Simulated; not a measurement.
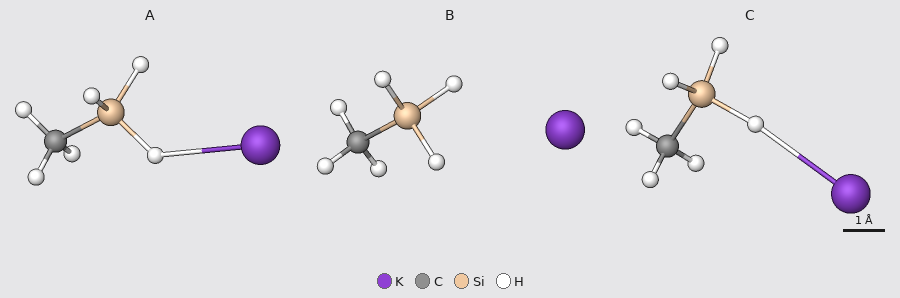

3 geometries from one relaxation of CH6KSi (charge +1) (coarse preliminary run), in shuffled order. Style: ball-and-stick. Shown at a tilt.

The calculation used RKS PBE-D4/def2-SVP. Settings: force threshold 0.03 eV/Å; at most 250 steps.

**Put them in the order of the run, from the start to the converged end.**

C, A, B. They are steps 0, 13, 28, at +3.57 kcal/mol, +0.54 kcal/mol relative to the last. The energy falls by 3.57 kcal/mol in 27 accepted moves (28 points after the start). Largest force component: 1.4 eV/Å at the start, 0.014 eV/Å at the end. The line search rejected the trial step at point 22 of the run. The forces were under the threshold at step 24, but the run went on from there. The largest move after the best rigid fit is that of the K atom, 1.61 Å. By element the largest moves are K 1.61 Å, H 1.26 Å, Si 0.56 Å, C 0.27 Å. Near-neighbour distances that change, for instance: H–K 5.064 → 3.233 Å, H–K 2.901 → 3.244 Å, H–Si 1.456 → 1.522 Å, H–Si 1.584 → 1.523 Å. Among the angles between lasting bonds that change: C–Si–H 103.4° → 111.9°, H–Si–H 113.2° → 106.9°, H–Si–H 106.0° → 103.6°.

Time and hardware: the run behind this (9 atoms in its input) took 27 s of wall time on 4 threads of Arm Neoverse V1. Launch command: `dft run in.yaml --threads 4 --pin off --events-out ev --progress --plain --max-ram 9574MiB`. The host was shared, so the time is rough. The program was a development build.
